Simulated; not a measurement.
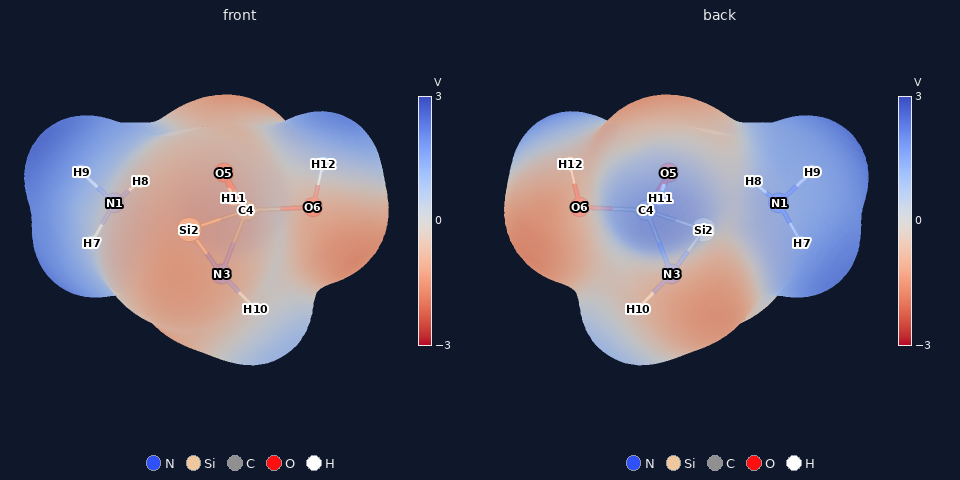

CH6N2O2Si. The electrostatic potential painted on the density surface at 0.002 e/bohr³, seen from the front and from behind; red is negative and blue positive.

Method: RKS PBE-D4/def2-SVP.

```xyz
12

N    -1.2568   -1.4050    0.8225
Si    0.1323   -0.0662    1.5473
N     1.1776   -0.5357    0.0687
C     0.3475    0.5692   -0.2721
O    -0.6344    0.2430   -1.2685
O     1.0503    1.7358   -0.5879
H    -0.8388   -2.3421    0.7334
H    -1.3904   -1.0158   -0.1442
H    -2.1546   -1.4737    1.3197
H     2.1821   -0.3170    0.0905
H    -0.1333   -0.1710   -2.0070
H     0.4175    2.4732   -0.5077
```

Describe the electrostatic potential map.

Answer. The most negative region (about −1.5 V) lies over O6, the most positive (about +2.3 V) over H9. O6 is a likely acceptor of a hydrogen bond.

Cost: the PBE-D4/def2-SVP relaxation behind this (12 atoms in its input) took 55 s of wall time on 2 threads of Intel Xeon Platinum 8259CL (Skylake/Cascade Lake), with a peak memory of 0.18 GiB. The host was shared, and the program was a development build.
